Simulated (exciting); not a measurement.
**NaAsF6: the F K edge from the Bethe–Salpeter equation**

Wanted: the near-edge spectrum and the bound core excitons at the F K edge of NaAsF6.

Main program and level: exciting sodium; X-ray absorption, core-level Bethe-Salpeter equation, exchange and statically screened direct term, Tamm-Dancoff, all-electron LAPW+lo LDA.

### Step 1. Set-up

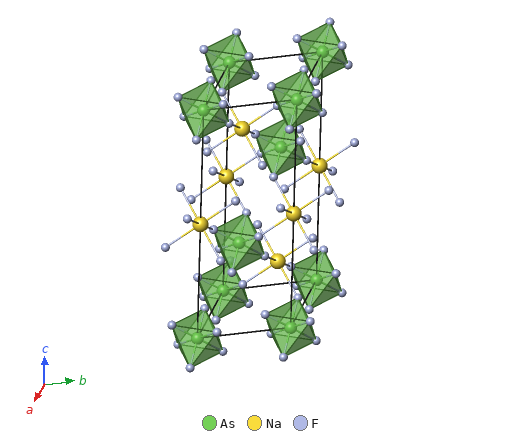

The cell as given, slightly off an axis (arsenic green, sodium yellow, fluorine light blue). This picture shows the conventional cell, with its axes. Some periodic images of atoms are drawn too.

As a file:

```cif
data_structure
_symmetry_space_group_name_H-M 'P 1'
_symmetry_Int_Tables_number 1
_cell_length_a 5.5513
_cell_length_b 5.5513
_cell_length_c 5.5513
_cell_angle_alpha 54.651
_cell_angle_beta 54.651
_cell_angle_gamma 54.651
_cell_volume 105.89
loop_
_atom_site_label
_atom_site_type_symbol
_atom_site_fract_x
_atom_site_fract_y
_atom_site_fract_z
_atom_site_occupancy
As1 As 0.00000 0.00000 0.00000 1
Na2 Na 0.50000 0.50000 0.50000 1
F3 F 0.34813 0.79001 0.07607 1
F4 F 0.07607 0.34813 0.79001 1
F5 F 0.79001 0.07607 0.34813 1
F6 F 0.65187 0.20999 0.92393 1
F7 F 0.92393 0.65187 0.20999 1
F8 F 0.20999 0.92393 0.65187 1
```

Differences between curves are given as r.m.s. difference over r.m.s. height.

### Step 2. Ground state

The species files are the program's own, with muffin-tin radii set in the input.

The input, input.xml:

```
<input>
  <title>NaAsF6</title>
  <structure speciespath="." autormt="false" epslat="1.0e-5">
    <crystal>
      <basevect>4.8156212568 2.7803002290 8.8954975174</basevect>
      <basevect>-4.8156212568 2.7803002290 8.8954975174</basevect>
      <basevect>0.0000000000 -5.5606004579 8.8954975174</basevect>
    </crystal>
    <species speciesfile="As.xml" rmt="1.853">
      <atom coord="0.0000000000 0.0000000000 0.0000000000"/>
    </species>
    <species speciesfile="Na.xml" rmt="1.948">
      <atom coord="0.5000000000 0.5000000000 0.5000000000"/>
    </species>
    <species speciesfile="F.xml" rmt="1.343">
      <atom coord="0.3481305100 0.7900122800 0.0760717400"/>
      <atom coord="0.0760717400 0.3481305100 0.7900122800"/>
      <atom coord="0.7900122800 0.0760717400 0.3481305100"/>
      <atom coord="0.6518694900 0.2099877200 0.9239282600"/>
      <atom coord="0.9239282600 0.6518694900 0.2099877200"/>
      <atom coord="0.2099877200 0.9239282600 0.6518694900"/>
    </species>
  </structure>
  <groundstate do="fromscratch" xctype="LDA_PW" ngridk="3 3 3" rgkmax="6.5" gmaxvr="14" nempty="8" swidth="0.001" maxscl="100" epsengy="1e-5"/>
</input>
```

The run is started by

```sh
> OMP_NUM_THREADS=1 mpirun -n 4 exciting
```

The program printed:

```text
EXCITING SODIUM started
********************************************************************************
* Ground-state run starting from atomic densities                              *
********************************************************************************
+ Starting initialization                                                      +
 Lattice vectors (cartesian) :
      4.8156212568      2.7803002290      8.8954975174
     -4.8156212568      2.7803002290      8.8954975174
      0.0000000000     -5.5606004579      8.8954975174
 Reciprocal lattice vectors (cartesian) :
      0.6523753605      0.3766490900      0.2354444030
     -0.6523753605      0.3766490900      0.2354444030
      0.0000000000     -0.7532981800      0.2354444030
 Unit cell volume                           :     714.6041129436
 Brillouin zone volume                      :       0.3471155692
 Species :    1 (As)
     parameters loaded from                 :    As.xml
     name                                   :    arsenic
     nuclear charge                         :     -33.00000000
     electronic charge                      :      33.00000000
     atomic mass                            :  136573.72190000
     muffin-tin radius                      :       1.85300000
     # of radial points in muffin-tin       :     350
     atomic positions (lattice) :
       1 :   0.00000000  0.00000000  0.00000000
 Species :    2 (Na)
     parameters loaded from                 :    Na.xml
     name                                   :    sodium
     nuclear charge                         :     -11.00000000
     electronic charge                      :      11.00000000
     atomic mass                            :   41907.78700000
     muffin-tin radius                      :       1.94800000
     # of radial points in muffin-tin       :     300
     atomic positions (lattice) :
       1 :   0.50000000  0.50000000  0.50000000
 Species :    3 (F)
     parameters loaded from                 :    F.xml
     name                                   :    fluorine
     nuclear charge                         :      -9.00000000
     electronic charge                      :       9.00000000
     atomic mass                            :   34631.97043000
     muffin-tin radius                      :       1.34300000
     # of radial points in muffin-tin       :     250
     atomic positions (lattice) :
       1 :   0.34813051  0.79001228  0.07607174
       2 :   0.07607174  0.34813051  0.79001228
       3 :   0.79001228  0.07607174  0.34813051
       4 :   0.65186949  0.20998772  0.92392826
       5 :   0.92392826  0.65186949  0.20998772
       6 :   0.20998772  0.92392826  0.65186949
 Total number of atoms per unit cell        :       8
 Spin treatment                             :    spin-unpolarised
 Number of Bravais lattice symmetries       :      12
 Number of crystal symmetries               :       6
 k-point grid                               :       3    3    3
 Total number of k-points                   :       6
 k-point set is reduced with crystal symmetries
 R^MT_min * |G+k|_max (rgkmax)              :       6.50000000
 Species with R^MT_min                      :       3 (F)
 Maximum |G+k| for APW functions            :       4.83991065
 Maximum |G| for potential and density      :      14.00000000
 G-vector grid sizes                        :      48    48    48
 Total number of G-vectors                  :   33207
 Maximum angular momentum used for
     APW functions                          :       8
     computing H and O matrix elements      :       8
     potential and density                  :       8
     inner part of muffin-tin               :       2
 Total nuclear charge                       :     -98.00000000
 Total electronic charge                    :      98.00000000
 Total core charge                          :      32.00000000
 Total valence charge                       :      66.00000000
 Number of empty states                     :       8
 Total number of valence states             :      42
 Maximum Hamiltonian size                   :    1440
 Maximum number of plane-waves              :    1388
 Total number of local-orbitals             :      52
 Exchange-correlation type                  :       3
     Perdew-Wang, Phys. Rev. B 45, 13244 (1992)
 Smearing scheme                            :    Gaussian
 Smearing width                             :       0.00100000
 Using multisecant Broyden potential mixing
+ Ending initialization                                                        +
********************************************************************************
* Groundstate module started                                                   *
********************************************************************************
 Output level for this task is set to normal
+ Self-consistent loop started                                                 +
 Density and potential initialised from atomic data
+ SCF iteration number :    1                                                  +
 Total energy                               :     -3013.32809040
 _______________________________________________________________
 Fermi energy                               :        -0.02105534
 Kinetic energy                             :      3070.66776378
 Coulomb energy                             :     -5929.70815969
 Exchange energy                            :      -146.53217070
 Correlation energy                         :        -7.75552380
 DOS at Fermi energy (states/Ha/cell)       :         0.00000000
 Electron charges :
     core                                   :        32.00000000
     core leakage                           :         0.00420904
     valence                                :        66.00000000
     interstitial                           :        12.73667370
     charge in muffin-tin spheres :
                  atom     1    As          :        29.40307267
                  atom     2    Na          :         9.90047350
                  atom     3     F          :         7.65996336
                  atom     4     F          :         7.65996336
                  atom     5     F          :         7.65996336
                  atom     6     F          :         7.65996336
                  atom     7     F          :         7.65996336
                  atom     8     F          :         7.65996336
     total charge in muffin-tins            :        85.26332630
     total charge                           :        98.00000000
 Estimated fundamental gap                  :         0.26840929
        valence-band maximum at    3      0.3333  0.3333  0.0000
     conduction-band minimum at    1      0.0000  0.0000  0.0000
[... further iterations ...]
| Convergence targets achieved. Performing final SCF iteration                 +
 Total energy                               :     -3016.11037040
 _______________________________________________________________
 Fermi energy                               :         0.00446756
 Kinetic energy                             :      3063.82102412
 Coulomb energy                             :     -5926.41690477
 Exchange energy                            :      -145.78888442
 Correlation energy                         :        -7.72560533
 DOS at Fermi energy (states/Ha/cell)       :         0.00000000
 Electron charges :
     core                                   :        32.00000000
     core leakage                           :         0.00402689
     valence                                :        66.00000000
     interstitial                           :        13.57816249
     charge in muffin-tin spheres :
                  atom     1    As          :        29.83012513
                  atom     2    Na          :         9.91436854
                  atom     3     F          :         7.44622397
                  atom     4     F          :         7.44622397
                  atom     5     F          :         7.44622397
                  atom     6     F          :         7.44622397
                  atom     7     F          :         7.44622397
                  atom     8     F          :         7.44622397
     total charge in muffin-tins            :        84.42183751
     total charge                           :        98.00000000
 Estimated fundamental gap                  :         0.20183077
        valence-band maximum at    3      0.3333  0.3333  0.0000
     conduction-band minimum at    1      0.0000  0.0000  0.0000
+ Self-consistent loop stopped                                                 +
 STATE.OUT is written
********************************************************************************
* Groundstate module stopped                                                   *
********************************************************************************
 Total time spent (seconds)                 :       204.02
- CAUTION! Warnings have been written in file WARNING.OUT !                    -
| EXCITING SODIUM stopped                                                      =
```

Run time: 3.4 min. Hardware: 4 MPI ranks of Arm Neoverse V2, shared host.

The warnings file holds hints only, no warning.

The mesh shows a gap of 5.49 eV. Core levels (Dirac, from the valence top):

| atom | level | energy (eV) |
| --- | --- | --- |
| As | 2s1/2 | -1477.5 |
| As | 2p1/2 | -1320.8 |
| As | 2p3/2 | -1284.3 |
| As | 3s1/2 | -183.4 |
| As | 3p1/2 | -130.8 |
| As | 3p3/2 | -125.7 |
| Na | 1s1/2 | -1017.4 |
| F | 1s1/2 | -647.4 |

### Step 3. A richer basis for the empty states

Each species file gets more local orbitals, built from u and its energy derivative at 0.15 Ha and u at 0.9 Ha.

input.xml is that of step 2.

The input, SPECIES.xml, added lines:

```
<lo l="L">  <!-- L = 0, 1, 2 -->
  <wf matchingOrder="0" trialEnergy="0.1500" searchE="false"/>
  <wf matchingOrder="1" trialEnergy="0.1500" searchE="false"/>
  <wf matchingOrder="0" trialEnergy="0.9000" searchE="false"/>
</lo>
```

The run is started by

```sh
> OMP_NUM_THREADS=1 mpirun -n 4 exciting
```

The program printed:

```text
EXCITING SODIUM started
********************************************************************************
* Ground-state run starting from atomic densities                              *
********************************************************************************
+ Starting initialization                                                      +
[... lattice and species ...]
 Spin treatment                             :    spin-unpolarised
 Number of Bravais lattice symmetries       :      12
[...]
+ Self-consistent loop stopped                                                 +
 STATE.OUT is written
********************************************************************************
* Groundstate module stopped                                                   *
********************************************************************************
 Total time spent (seconds)                 :       240.47
- CAUTION! Warnings have been written in file WARNING.OUT !                    -
| EXCITING SODIUM stopped                                                      =
[key lines of the parts left out:]
Total energy                               :     -3016.11529853
Fermi energy                               :         0.00539309
```

Run time: 4 min. Hardware: 4 MPI ranks.

Against the first ground state the total energy moves by -17 meV an atom and the gap by 0.01 eV.

[end of part 1 of 3]

[Banner, clock and machine lines of the logs are left out without a mark of their own.]

[Logs are printed without paths, hosts, clocks, repeated set-up lines and the standing remarks that a program may print on its own settings, such as how far it seeks lower states.]

[Hosts, paths, dates, database ids (printed as entryN), source tags and the programs' standing remarks are cut or masked in the printed files.]
